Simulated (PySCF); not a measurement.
# C4H7Cl2NSi: what the fields show

Input

```
{"job": {"kind": "nmr", "xc": "PBE0", "basis": "pcSseg-1"}, "charge": 0, "multiplicity": 1}
N     -1.881177     0.284754    -2.417635
C     -1.662779    -0.339223    -1.483417
C     -1.362746    -1.089216    -0.305865
Si    -0.592830     0.026533     1.056786
Cl    -0.029016    -1.182432     2.567201
C      0.892519     1.032044     0.383641
C      1.566254     0.431175    -0.836610
Cl     2.099022    -1.239762    -0.498399
H     -2.284294    -1.543205     0.062393
H     -0.674849    -1.893991    -0.573478
H     -1.613349     0.963871     1.530479
H      0.561239     2.034571     0.109395
H      1.634098     1.151467     1.175456
H      2.459322     0.989767    -1.118087
H      0.884171     0.381636    -1.685082
```

Launched as:

```sh
OMP_NUM_THREADS=1 python probes_run.py task.json out
```

Geometry: GFN2-xTB.

Level of theory: PBE0/pcSseg-1, SCF density, gas phase, non-relativistic in PySCF 2.14.0.

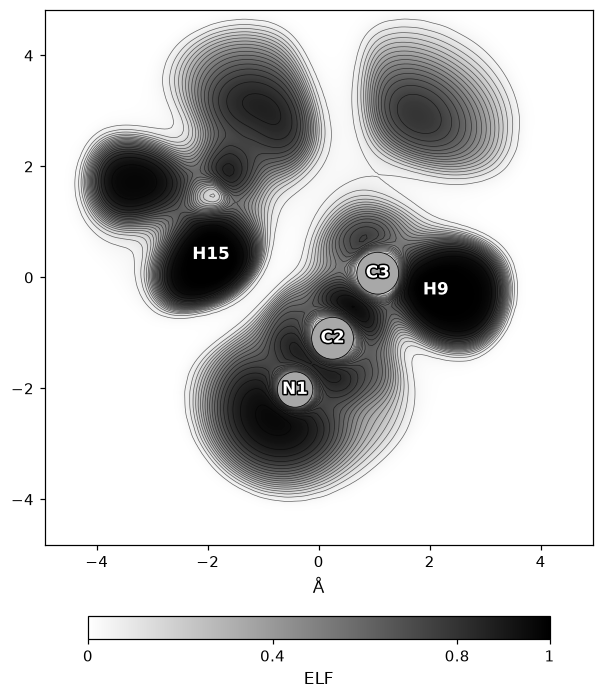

Figure 1. ELF on the plane of atoms C2, C3 and H9. Grey discs cover the atomic cores.

Q: Read the bonding off the picture.

A: Atoms in the plane: N, C and H.
C–N (1.14 Å): the ELF peaks at about 0.85 between the atoms (a short, multiple covalent bond).
C–C (1.43 Å): the ELF peaks at about 0.95 between the atoms, as expected for localised, covalent bonding.
C–H (1.09 Å): the ELF climbs to about 1 towards the hydrogen, as it does in any bond to H: a covalent bond by its length.
The ELF also peaks beside N1, Cl5 and Cl8, away from the bonds: lone-pair regions.

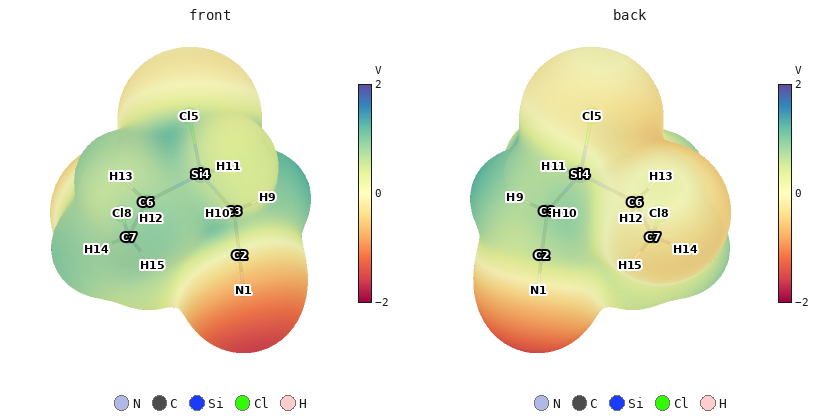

Figure 2. The molecular electrostatic potential painted on the density surface at 0.001 e/bohr³, seen from the front and from behind; the colour scale runs from red (negative) to blue (positive).

Q: Describe the electrostatic potential map.

A: The most negative region (about −1.5 V) lies over N1, the most positive (about +1.2 V) over Si4 and H9. N1 is a likely acceptor of a hydrogen bond.

The PBE0/pcSseg-1 NMR shielding run behind this (15 atoms in its input) took 74 s of wall time on one thread of Arm Neoverse N1, with a peak memory of 0.85 GiB. The host was shared with other jobs.
